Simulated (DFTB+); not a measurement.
# Geometry relaxation, with input and output: CH8AlBClNSi (part 5 of 5)

CH8AlBClNSi; GFN2-xTB, R-SCC, dispersion built in (DFTB+ 25.1). The run did not end well. The geometry: force field.

Trajectory as extended XYZ, continued:
```
14
Properties=species:S:1:pos:R:3 step=77 energy=-485.38734
C    -0.4964   -0.1114    2.0486
B    -0.0257   -0.0954    0.5154
Si    1.2379   -1.3618   -0.2618
N    -0.6221    0.8749   -0.3256
Al   -0.5073    1.3332   -2.0745
Cl   -2.0347    2.3958   -2.8598
H    -0.1928   -1.0145    2.5737
H    -1.5755    0.0017    2.1645
H    -0.0478    0.7409    2.5757
H     0.5865   -2.5623   -0.8324
H     2.0230   -0.7929   -1.3742
H     2.2410   -1.9184    0.6672
H    -1.3178    1.4579    0.1411
H     0.7187    1.0233   -2.9290
14
Properties=species:S:1:pos:R:3 step=78 energy=-485.38997
C    -0.4987   -0.1084    2.0448
B    -0.0255   -0.0952    0.5195
Si    1.2431   -1.3707   -0.2558
N    -0.6090    0.8749   -0.3283
Al   -0.5084    1.3348   -2.0763
Cl   -2.0464    2.3909   -2.8564
H    -0.2002   -1.0075    2.5789
H    -1.5785    0.0022    2.1532
H    -0.0543    0.7374    2.5787
H     0.5867   -2.5627   -0.8310
H     2.0187   -0.7893   -1.3680
H     2.2498   -1.9297    0.6623
H    -1.3023    1.4610    0.1431
H     0.7120    1.0334   -2.9358
14
Properties=species:S:1:pos:R:3 step=79 energy=-485.39252
C    -0.4908   -0.1075    2.0478
B    -0.0333   -0.0945    0.5217
Si    1.2420   -1.3622   -0.2642
N    -0.6230    0.8729   -0.3275
Al   -0.5031    1.3342   -2.0751
Cl   -2.0358    2.3972   -2.8622
H    -0.1943   -1.0146    2.5750
H    -1.5748    0.0008    2.1630
H    -0.0489    0.7370    2.5740
H     0.5859   -2.5619   -0.8324
H     2.0242   -0.7937   -1.3755
H     2.2414   -1.9183    0.6683
H    -1.3181    1.4591    0.1433
H     0.7156    1.0223   -2.9275
14
Properties=species:S:1:pos:R:3 step=80 energy=-485.39252
C    -0.4910   -0.1075    2.0477
B    -0.0331   -0.0945    0.5216
Si    1.2421   -1.3624   -0.2639
N    -0.6227    0.8730   -0.3275
Al   -0.5033    1.3342   -2.0751
Cl   -2.0361    2.3970   -2.8621
H    -0.1944   -1.0144    2.5751
H    -1.5749    0.0008    2.1628
H    -0.0491    0.7370    2.5741
H     0.5859   -2.5619   -0.8324
H     2.0240   -0.7936   -1.3753
H     2.2416   -1.9185    0.6682
H    -1.3177    1.4591    0.1433
H     0.7155    1.0226   -2.9277
14
Properties=species:S:1:pos:R:3 step=81 energy=-485.39410
C    -0.4898   -0.1119    2.0489
B    -0.0444   -0.0923    0.5226
Si    1.2426   -1.3582   -0.2697
N    -0.6365    0.8697   -0.3269
Al   -0.4987    1.3352   -2.0731
Cl   -2.0254    2.4035   -2.8693
H    -0.1898   -1.0161    2.5722
H    -1.5651   -0.0016    2.1702
H    -0.0412    0.7371    2.5732
H     0.5857   -2.5585   -0.8332
H     2.0307   -0.7974   -1.3841
H     2.2332   -1.9070    0.6731
H    -1.3316    1.4574    0.1444
H     0.7176    1.0111   -2.9194
14
Properties=species:S:1:pos:R:3 step=82 energy=-485.39430
C    -0.4901   -0.1108    2.0486
B    -0.0416   -0.0929    0.5224
Si    1.2425   -1.3593   -0.2683
N    -0.6331    0.8705   -0.3271
Al   -0.4998    1.3349   -2.0736
Cl   -2.0281    2.4019   -2.8675
H    -0.1910   -1.0157    2.5729
H    -1.5675   -0.0010    2.1683
H    -0.0432    0.7371    2.5734
H     0.5857   -2.5593   -0.8330
H     2.0290   -0.7964   -1.3819
H     2.2353   -1.9099    0.6719
H    -1.3281    1.4578    0.1442
H     0.7170    1.0140   -2.9215
14
Properties=species:S:1:pos:R:3 step=83 energy=-485.39585
C    -0.4878   -0.1117    2.0490
B    -0.0465   -0.0959    0.5178
Si    1.2407   -1.3564   -0.2690
N    -0.6460    0.8706   -0.3273
Al   -0.5004    1.3373   -2.0705
Cl   -2.0185    2.4067   -2.8741
H    -0.1873   -1.0146    2.5734
H    -1.5631   -0.0030    2.1732
H    -0.0367    0.7327    2.5739
H     0.5861   -2.5546   -0.8333
H     2.0342   -0.7991   -1.3884
H     2.2301   -1.9013    0.6749
H    -1.3364    1.4557    0.1448
H     0.7185    1.0046   -2.9156
14
Properties=species:S:1:pos:R:3 step=84 energy=-485.39585
C    -0.4879   -0.1116    2.0490
B    -0.0464   -0.0959    0.5179
Si    1.2408   -1.3565   -0.2690
N    -0.6456    0.8706   -0.3273
Al   -0.5004    1.3373   -2.0706
Cl   -2.0187    2.4066   -2.8739
H    -0.1874   -1.0146    2.5734
H    -1.5632   -0.0030    2.1730
H    -0.0368    0.7328    2.5739
H     0.5861   -2.5547   -0.8333
H     2.0341   -0.7991   -1.3882
H     2.2302   -1.9015    0.6748
H    -1.3362    1.4557    0.1448
H     0.7184    1.0048   -2.9158
14
Properties=species:S:1:pos:R:3 step=85 energy=-485.39701
C    -0.4832   -0.1116    2.0469
B    -0.0518   -0.0973    0.5118
Si    1.2399   -1.3520   -0.2714
N    -0.6541    0.8668   -0.3279
Al   -0.5016    1.3392   -2.0681
Cl   -2.0095    2.4124   -2.8817
H    -0.1831   -1.0140    2.5757
H    -1.5625   -0.0044    2.1775
H    -0.0300    0.7272    2.5749
H     0.5863   -2.5503   -0.8340
H     2.0374   -0.8026   -1.3916
H     2.2267   -1.8938    0.6781
H    -1.3463    1.4556    0.1480
H     0.7188    0.9957   -2.9095
14
Properties=species:S:1:pos:R:3 step=86 energy=-485.39706
C    -0.4840   -0.1116    2.0473
B    -0.0509   -0.0970    0.5129
Si    1.2401   -1.3527   -0.2710
N    -0.6527    0.8675   -0.3278
Al   -0.5014    1.3388   -2.0685
Cl   -2.0110    2.4114   -2.8803
H    -0.1839   -1.0142    2.5753
H    -1.5626   -0.0042    2.1768
H    -0.0312    0.7282    2.5747
H     0.5863   -2.5510   -0.8338
H     2.0368   -0.8020   -1.3910
H     2.2273   -1.8951    0.6775
H    -1.3446    1.4556    0.1475
H     0.7188    0.9973   -2.9106
14
Properties=species:S:1:pos:R:3 step=87 energy=-485.39792
C    -0.4835   -0.1141    2.0444
B    -0.0541   -0.0976    0.5113
Si    1.2414   -1.3478   -0.2754
N    -0.6613    0.8668   -0.3277
Al   -0.5021    1.3387   -2.0686
Cl   -2.0044    2.4184   -2.8887
H    -0.1797   -1.0138    2.5770
H    -1.5611   -0.0046    2.1794
H    -0.0243    0.7248    2.5758
H     0.5861   -2.5484   -0.8351
H     2.0374   -0.8059   -1.3898
H     2.2261   -1.8893    0.6803
H    -1.3508    1.4534    0.1500
H     0.7173    0.9902   -2.9041
14
Properties=species:S:1:pos:R:3 step=88 energy=-485.39796
C    -0.4836   -0.1136    2.0449
B    -0.0536   -0.0975    0.5115
Si    1.2412   -1.3487   -0.2746
N    -0.6598    0.8669   -0.3277
Al   -0.5020    1.3387   -2.0686
Cl   -2.0056    2.4172   -2.8872
H    -0.1805   -1.0139    2.5767
H    -1.5614   -0.0045    2.1789
H    -0.0255    0.7254    2.5756
H     0.5861   -2.5489   -0.8349
H     2.0373   -0.8052   -1.3900
H     2.2263   -1.8903    0.6798
H    -1.3497    1.4538    0.1495
H     0.7176    0.9915   -2.9053
14
Properties=species:S:1:pos:R:3 step=89 energy=-485.39890
C    -0.4833   -0.1152    2.0478
B    -0.0548   -0.0964    0.5112
Si    1.2414   -1.3472   -0.2749
N    -0.6660    0.8671   -0.3279
Al   -0.5050    1.3378   -2.0694
Cl   -1.9998    2.4245   -2.8955
H    -0.1775   -1.0140    2.5761
H    -1.5590   -0.0040    2.1800
H    -0.0213    0.7212    2.5734
H     0.5861   -2.5471   -0.8364
H     2.0386   -0.8069   -1.3892
H     2.2259   -1.8854    0.6808
H    -1.3543    1.4510    0.1520
H     0.7159    0.9857   -2.8995
14
Properties=species:S:1:pos:R:3 step=90 energy=-485.39756
C    -0.4828   -0.1178    2.0527
B    -0.0568   -0.0947    0.5108
Si    1.2418   -1.3447   -0.2753
N    -0.6760    0.8675   -0.3282
Al   -0.5098    1.3362   -2.0707
Cl   -1.9905    2.4362   -2.9088
H    -0.1726   -1.0142    2.5751
H    -1.5551   -0.0032    2.1818
H    -0.0144    0.7144    2.5698
H     0.5860   -2.5443   -0.8387
H     2.0407   -0.8097   -1.3878
H     2.2252   -1.8775    0.6825
H    -1.3618    1.4464    0.1561
H     0.7131    0.9764   -2.8903
14
Properties=species:S:1:pos:R:3 step=91 energy=-485.39892
C    -0.4832   -0.1155    2.0484
B    -0.0551   -0.0962    0.5112
Si    1.2415   -1.3469   -0.2750
N    -0.6672    0.8672   -0.3279
Al   -0.5055    1.3376   -2.0696
Cl   -1.9987    2.4259   -2.8971
H    -0.1769   -1.0140    2.5760
H    -1.5585   -0.0039    2.1802
H    -0.0204    0.7204    2.5730
H     0.5860   -2.5468   -0.8366
H     2.0388   -0.8073   -1.3890
H     2.2258   -1.8845    0.6811
H    -1.3552    1.4504    0.1525
H     0.7155    0.9846   -2.8984
14
Properties=species:S:1:pos:R:3 step=92 energy=-485.40013
C    -0.4813   -0.1170    2.0485
B    -0.0568   -0.0938    0.5115
Si    1.2401   -1.3462   -0.2733
N    -0.6718    0.8654   -0.3280
Al   -0.5114    1.3366   -2.0702
Cl   -1.9912    2.4348   -2.9072
H    -0.1735   -1.0167    2.5754
H    -1.5572   -0.0029    2.1821
H    -0.0152    0.7175    2.5707
H     0.5862   -2.5448   -0.8383
H     2.0414   -0.8081   -1.3888
H     2.2259   -1.8790    0.6819
H    -1.3620    1.4478    0.1564
H     0.7138    0.9776   -2.8919
14
Properties=species:S:1:pos:R:3 step=93 energy=-485.39951
C    -0.4782   -0.1193    2.0486
B    -0.0596   -0.0900    0.5120
Si    1.2379   -1.3452   -0.2707
N    -0.6794    0.8626   -0.3282
Al   -0.5208    1.3351   -2.0713
Cl   -1.9790    2.4493   -2.9236
H    -0.1681   -1.0211    2.5745
H    -1.5550   -0.0014    2.1852
H    -0.0068    0.7127    2.5671
H     0.5865   -2.5416   -0.8410
H     2.0455   -0.8095   -1.3885
H     2.2260   -1.8701    0.6834
H    -1.3730    1.4435    0.1626
H     0.7109    0.9661   -2.8813
14
Properties=species:S:1:pos:R:3 step=94 energy=-485.40028
C    -0.4803   -0.1177    2.0485
B    -0.0577   -0.0926    0.5116
Si    1.2394   -1.3459   -0.2725
N    -0.6742    0.8646   -0.3281
Al   -0.5142    1.3362   -2.0705
Cl   -1.9874    2.4392   -2.9122
H    -0.1719   -1.0181    2.5751
H    -1.5565   -0.0025    2.1831
H    -0.0127    0.7160    2.5696
H     0.5863   -2.5438   -0.8391
H     2.0426   -0.8086   -1.3887
H     2.2259   -1.8763    0.6824
H    -1.3654    1.4465    0.1583
H     0.7129    0.9740   -2.8887
14
Properties=species:S:1:pos:R:3 step=95 energy=-485.40078
C    -0.4777   -0.1206    2.0451
B    -0.0579   -0.0925    0.5117
Si    1.2366   -1.3434   -0.2712
N    -0.6841    0.8655   -0.3257
Al   -0.5237    1.3346   -2.0701
Cl   -1.9759    2.4528   -2.9275
H    -0.1685   -1.0234    2.5730
H    -1.5541   -0.0011    2.1873
H    -0.0043    0.7157    2.5685
H     0.5867   -2.5415   -0.8412
H     2.0459   -0.8091   -1.3872
H     2.2274   -1.8696    0.6844
H    -1.3729    1.4402    0.1611
H     0.7096    0.9633   -2.8793
14
Properties=species:S:1:pos:R:3 step=96 energy=-485.40109
C    -0.4787   -0.1195    2.0464
B    -0.0578   -0.0926    0.5117
Si    1.2377   -1.3443   -0.2717
N    -0.6803    0.8651   -0.3266
Al   -0.5201    1.3352   -2.0703
Cl   -1.9803    2.4476   -2.9217
H    -0.1698   -1.0214    2.5738
H    -1.5550   -0.0016    2.1857
H    -0.0075    0.7158    2.5689
H     0.5865   -2.5424   -0.8404
H     2.0447   -0.8089   -1.3878
H     2.2268   -1.8721    0.6836
H    -1.3701    1.4426    0.1600
H     0.7109    0.9674   -2.8829
14
Properties=species:S:1:pos:R:3 step=97 energy=-485.40193
C    -0.4763   -0.1200    2.0470
B    -0.0583   -0.0932    0.5084
Si    1.2378   -1.3416   -0.2734
N    -0.6845    0.8643   -0.3250
Al   -0.5250    1.3340   -2.0683
Cl   -1.9731    2.4561   -2.9311
H    -0.1701   -1.0237    2.5699
H    -1.5515   -0.0012    2.1893
H    -0.0039    0.7159    2.5682
H     0.5868   -2.5417   -0.8409
H     2.0456   -0.8087   -1.3849
H     2.2282   -1.8694    0.6852
H    -1.3759    1.4396    0.1618
H     0.7073    0.9607   -2.8772
14
Properties=species:S:1:pos:R:3 step=98 energy=-485.40049
C    -0.4725   -0.1209    2.0480
B    -0.0592   -0.0942    0.5030
Si    1.2380   -1.3373   -0.2762
N    -0.6912    0.8629   -0.3224
Al   -0.5329    1.3321   -2.0651
Cl   -1.9616    2.4698   -2.9464
H    -0.1706   -1.0274    2.5635
H    -1.5460   -0.0004    2.1951
H     0.0021    0.7159    2.5671
H     0.5873   -2.5405   -0.8418
H     2.0470   -0.8084   -1.3802
H     2.2304   -1.8651    0.6877
H    -1.3854    1.4346    0.1645
H     0.7015    0.9497   -2.8681
14
Properties=species:S:1:pos:R:3 step=99 energy=-485.40194
C    -0.4760   -0.1201    2.0471
B    -0.0584   -0.0933    0.5079
Si    1.2378   -1.3413   -0.2737
N    -0.6850    0.8642   -0.3248
Al   -0.5257    1.3339   -2.0680
Cl   -1.9722    2.4573   -2.9324
H    -0.1701   -1.0240    2.5694
H    -1.5511   -0.0011    2.1898
H    -0.0034    0.7159    2.5681
H     0.5868   -2.5416   -0.8410
H     2.0457   -0.8087   -1.3845
H     2.2284   -1.8691    0.6854
H    -1.3767    1.4391    0.1620
H     0.7068    0.9597   -2.8765
14
Properties=species:S:1:pos:R:3 step=100 energy=-485.40244
C    -0.4722   -0.1173    2.0459
B    -0.0611   -0.0943    0.5079
Si    1.2408   -1.3417   -0.2746
N    -0.6893    0.8632   -0.3256
Al   -0.5303    1.3338   -2.0660
Cl   -1.9629    2.4658   -2.9419
H    -0.1711   -1.0270    2.5642
H    -1.5464   -0.0006    2.1944
H    -0.0004    0.7144    2.5672
H     0.5878   -2.5406   -0.8405
H     2.0477   -0.8065   -1.3823
H     2.2282   -1.8664    0.6856
H    -1.3845    1.4364    0.1645
H     0.7006    0.9518   -2.8702
```

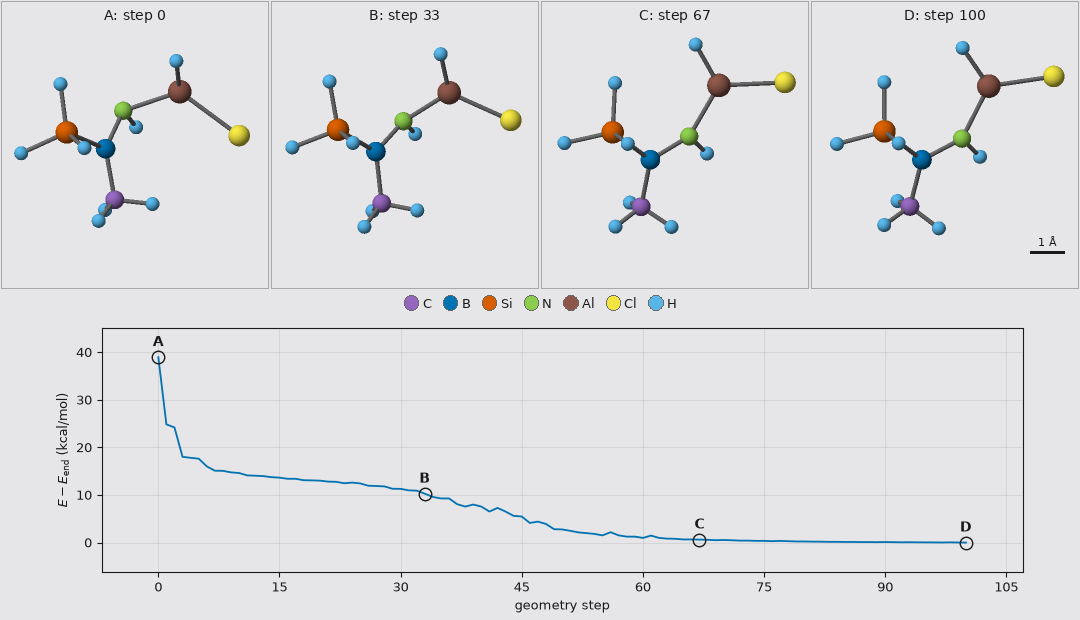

Figure 1. Frames of the relaxation (ball-and-stick view, seen at a tilt) above the curves, on which the letters mark them (steps are counted from 0).

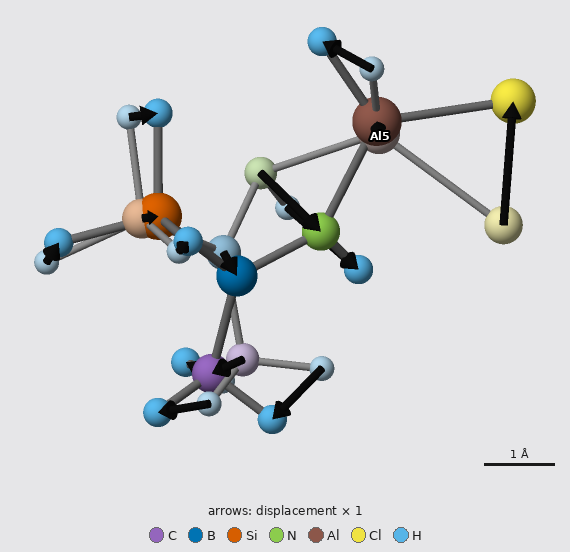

Figure 2. Start (faint) and end (solid) with the displacements as black arrows, at true length (ball-and-stick view, seen at a tilt). The two geometries are laid on each other by the best rigid fit. The relaxation stopped without meeting its thresholds, so the last structure isn't shown to be converged. Over 100 geometry steps the energy falls by 39.0 kcal/mol. The atom that moves furthest after the best rigid fit is Cl6 (1.79 Å). By element the largest moves are Cl 1.79 Å, H 1.59 Å, N 1.35 Å, C 0.58 Å, B 0.40 Å, Al 0.25 Å. Distances before and after: Al5–Cl6 2.216 → 2.025 Å, N4–Al5 1.969 → 1.810 Å, B2–N4 1.550 → 1.416 Å, C1–H9 1.164 → 1.089 Å. Among the angles that change: B2–N4–Al5 105.1° → 134.6°, Al5–N4–H13 100.2° → 111.9°, B2–N4–H13 105.8° → 113.4°. (Atoms are counted from 1 in the order of the input.)

This output came from the following input.

Input (dftb_in.hsd):
```
Geometry {
  TypeNames {
    "C" "B" "Si" "N" "Al" "Cl" "H"
  }
  TypesAndCoordinates [Angstrom] {
    1 -0.753000 -0.191300 1.545400
    2 0.291400 0.061400 0.396400
    3 1.399000 -1.420400 -0.152600
    4 0.547800 1.438400 -0.267300
    5 -0.621200 1.468400 -1.851000
    6 -2.813000 1.675200 -1.597100
    7 -0.758500 -1.192400 1.901100
    7 -1.768400 0.097200 1.116800
    7 -0.585200 0.553000 2.424300
    7 0.593600 -2.511000 -0.631100
    7 2.345700 -0.973300 -1.169800
    7 2.215700 -1.887500 1.041100
    7 0.035500 2.176400 0.367500
    7 -0.142400 0.676900 -3.094900
  }
}
Driver = ConjugateGradient {
  MovedAtoms = 1:-1
  MaxForceComponent = 0.001
  MaxSteps = 100
  AppendGeometries = Yes
}
Hamiltonian = xTB {
  Method = "GFN2-xTB"
}
Analysis {
  PrintForces = Yes
}
Options {
  WriteResultsTag = Yes
}
InputVersion = 25.1
```

Launched with:
```bash
dftb+ > run.log
```

Outcome:

| quantity | value |
| --- | --- |
| outcome | not converged |
| Mermin free energy | −17.838210 hartree |
| basis functions | 47 |
| largest force | 0.108 eV/Å |
| HOMO | −9.80 eV |
| LUMO | −6.45 eV |
| dipole moment | 2.37 D |
| hardware | 1 thread of AMD EPYC (Zen 3), 24 GiB of memory available, shared host |
| wall time | 2.7 s |
| peak memory | 0.071 GiB |

What went wrong:

Settings noted for this run: optimiser. The run did not converge. Its last values aren't those of a finished run.
